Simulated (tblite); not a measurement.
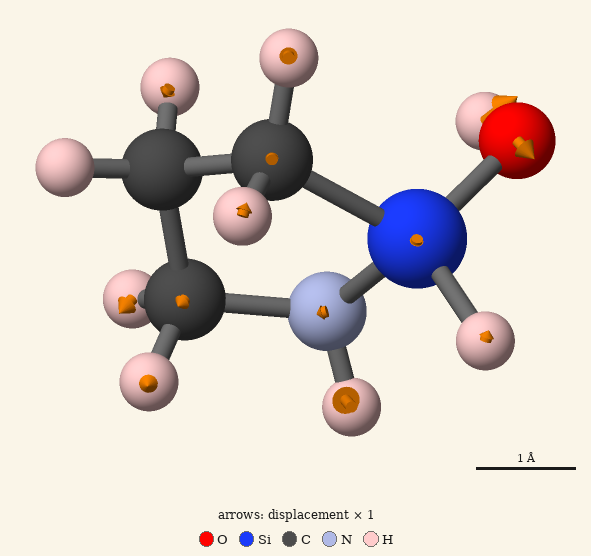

A relaxation of C3H9NOSi. The starting structure is drawn; orange arrows show the displacements, at their true length. The two geometries are superimposed by the best rigid fit.

A ball-and-stick model, seen from a free direction.

Computed with GFN2-xTB geometry optimisation, gas phase in tblite. 

> Atoms of which element are displaced furthest, and by how much?

Hydrogen: up to 0.53 Å, against 0.29 Å for oxygen.

> Describe the change and its energy.

The atom that moves furthest after the best rigid fit is an H atom (0.53 Å). By element the largest moves are H 0.53 Å, O 0.29 Å, C 0.13 Å, N 0.12 Å, Si 0.10 Å. Among the contacts that change: C–Si 1.870 → 1.903 Å, H–Si 1.487 → 1.457 Å, C–C 1.559 → 1.530 Å, O–Si 1.652 → 1.627 Å. Among the angles between lasting bonds that change: Si–N–H 109.9° → 123.9°, O–Si–H 114.1° → 100.4°, O–Si–N 102.9° → 112.6°. Among other motions, torsion angles change about O–Si by about 30°. Over 75 geometry steps the energy falls by 29.0 kJ/mol. Cost: 0.39 s on 1 thread of Arm Neoverse V1, with other jobs on the host.
